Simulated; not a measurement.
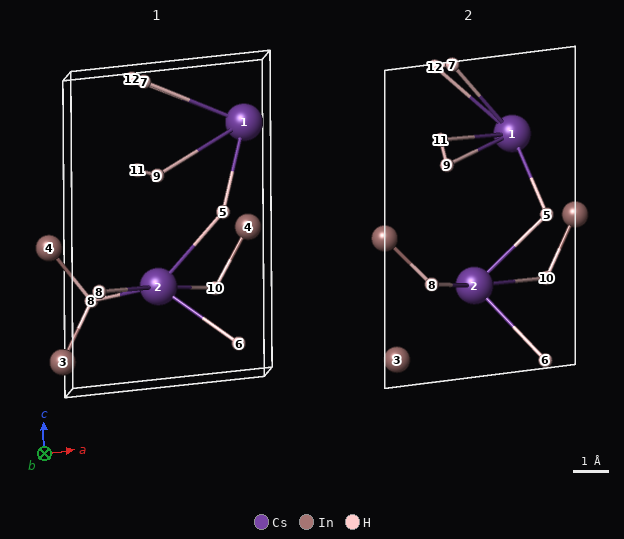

Two geometries of solid CsInH4 (a generated structure, set up in P1) (coarse preliminary run), drawn at one scale. One is the start of a relaxation, the other its converged end. Style: ball-and-stick. Shown: the cell of the calculation, along the b axis.

Theory: DFT PBE, scalar-relativistic, plane waves, PAW. Settings: plane-wave cutoff 420 eV; k-point mesh 4 × 4 × 2; occupations gaussian; smearing width 0.1 eV; no spin polarisation; cell and atoms relaxed; force threshold 0.04 eV/Å; at most 70 steps.

Which of the two is the end point?

Answer. Structure 1 is the relaxed one. Cs1 moves most relative to the cell: 1.39 Å roughly along [3 −1 1]. By element the largest moves are Cs 1.39 Å, H 0.90 Å, In 0.48 Å. The drawn cell changes as follows: a 5.648 → 5.832 Å (+3.3 %), b 5.883 → 5.802 Å (−1.4 %), c 9.145 → 9.086 Å (−0.6 %), α 85.4° → 90.6°, β 82.0° → 84.0°, γ 76.9° → 82.4°; the volume changes by +3.5 %. Some distances before and after: Cs1–H7 4.628 → 3.362 Å, Cs1–H11 3.632 → 4.688 Å, Cs1–H12 4.163 → 3.145 Å, Cs1–H11 (another image) 3.546 → 4.406 Å. New bonds form: In3–H8 (2.49 → 2.05 Å). Among the angles between lasting bonds that change: Cs1–H6–In3 144.1° → 117.2°, H5–Cs1–H7 110.8° → 87.3°, Cs1–H5–Cs2 103.5° → 127.0°. The space group stays P1 (No. 1). Over 20 accepted moves (23 points after the start) the energy falls by 0.279 eV per cell of the calculation. Largest force component: 0.36 eV/Å at the start, 0.031 eV/Å at the end. The pressure goes from −0.15 to 0.03 GPa. The line search rejected the trial steps at points 9, 15 of the run. The SCF was repeated once at an unchanged geometry on a basis and grid sized afresh for the cell, which shifted the energy by 8.2 meV per cell of the calculation at most.

Cost: the PBE cell relaxation behind this (12 atoms in its input) took 6.1 min of wall time on one thread of Arm Neoverse V2, with a peak memory of 0.54 GiB. The command was `dft run input.yaml --threads 1 --pin off --max-ram 2560MiB --backend cpu --events-out ev --progress --plain --runs-dir out`. The host was shared, so the time is rough. The program was a development build.
